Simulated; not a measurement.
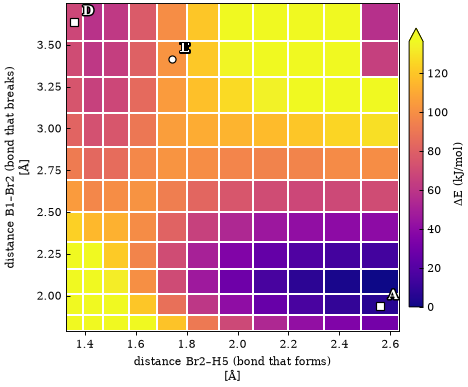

The reacting system BBrH₅N (fragments BBrH₅N where the first distance is long, BH₄N + BrH where the second is long). First axis: distance Br2–H5 (bond that forms). Second axis: distance B1–Br2 (bond that breaks). Relaxed at each point: all other coordinates. Grid: 11 × 11 points. Points are written as (first, second). All energies are given in kJ/mol relative to the lowest grid point. Energies and slopes of some neighbouring points disagree (a jump in structure or state, or too coarse a mesh). The reference is spin-restricted, so regions where a bond is pulled apart into radicals lie too high. All numbers below come from an electronic-structure code, RKS PBE-D4/def2-SVP.

The picture shows one coloured cell a grid point, one colour for all values above the top of the scale, lettered points.

> Rank the lettered points by energy, lowest first.

A (6 kJ/mol), D (68 kJ/mol), E (102 kJ/mol).

Run time: the run behind this (8 atoms in its input) took 22 min (wall time) on one thread of Intel Xeon Platinum 8259CL (Skylake/Cascade Lake). The host was shared, and the program was a development build.
